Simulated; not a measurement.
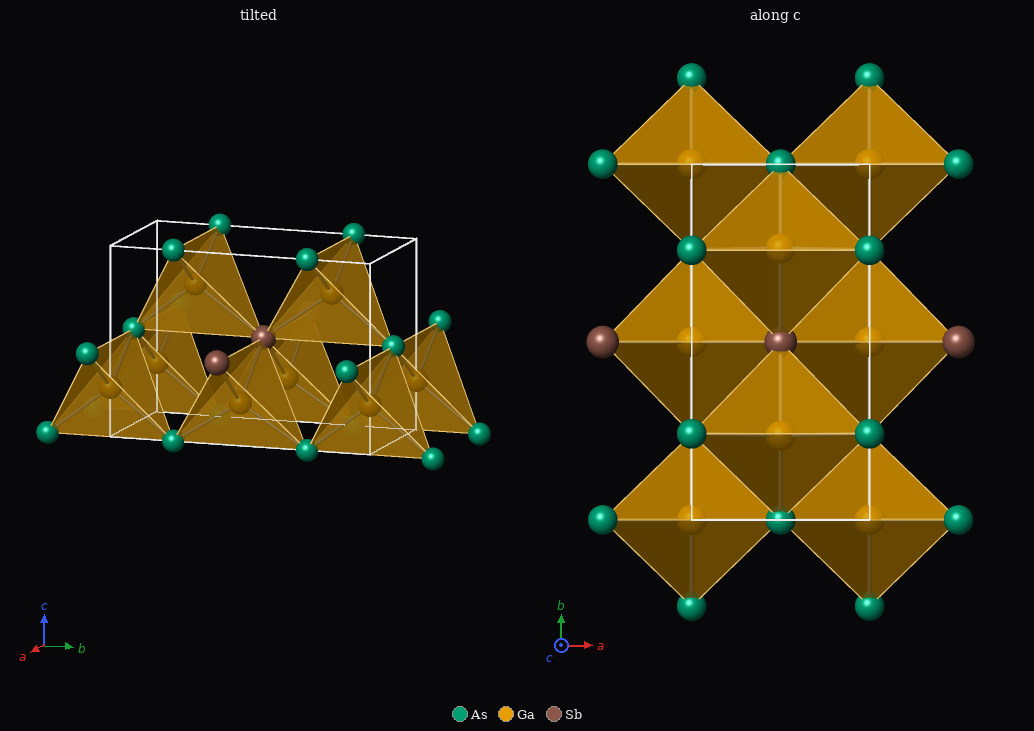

A polyhedral rendering, viewed slightly off an axis and along the c axis. The edges of the conventional unit cell are marked. Some atoms of the next cells are drawn as well.

Ga₄SbAs₃, space group Pmm2 (No. 25), a = 4.094 Å, b = 8.187 Å, c = 5.773 Å, α = 90.00°, β = 90.00°, γ = 90.00°. The model was built from a structure type filled with these elements by a generator (whether the compound takes this form wasn't checked). Earlier steps of the study, as a rule a relaxation of our own, may have changed the cell and positions, so they can lie some per cent off the listed ones. The program was used for an electronic-structure calculation on it.

This one geometry was computed with an electronic-structure code (DFT, plane waves, PAW) at three levels of theory: r2SCAN, HSE06 and PBE with spin-orbit coupling. It was relaxed beforehand with r2SCAN.

Which level gives the highest pressure at this volume, and what does that say about its equilibrium volume?

Answer. Highest: PBE with spin-orbit coupling (2.6 GPa), which points to the largest equilibrium volume. Lowest, with the smallest volume: r2SCAN (0.0 GPa). Levels within 0.5 GPa of each other can't be told apart.

How does the band gap change with the level of theory?

Answer. PBE with spin-orbit coupling: a gap of 0.05 eV, direct; r2SCAN: a gap of 0.48 eV, direct; HSE06: a gap of 0.87 eV, direct.

Collect the results in a table.

Answer.
| level | cutoff (eV) | k-mesh of the run's cell | gap (eV) | pressure (GPa) |
| --- | --- | --- | --- | --- |
| r2SCAN | 500 | 6×4×4 | 0.48 | 0.0 |
| HSE06 | 420 | 4×2×4 | 0.87 | 0.5 |
| PBE with spin-orbit coupling | 420 | 6×4×4 | 0.05 | 2.6 |

Gaps are taken on the k-mesh, the band path or extra points of each run.

Timing: 3 timed runs behind this (inputs of 8 atoms) took 22 s to 3.6 min of wall time each, on 4 threads of Intel Xeon Platinum 8488C (Sapphire Rapids). Of these: r2SCAN single point, 22 s; HSE06 single point, 3.6 min. Launch command: `dft run input.yaml --threads 4 --pin off --max-ram 6451MiB --backend cpu --events-out ev --progress --plain --runs-dir out`. This isn't a like-for-like benchmark. The hosts were shared, so the times are rough. The program was a development build.
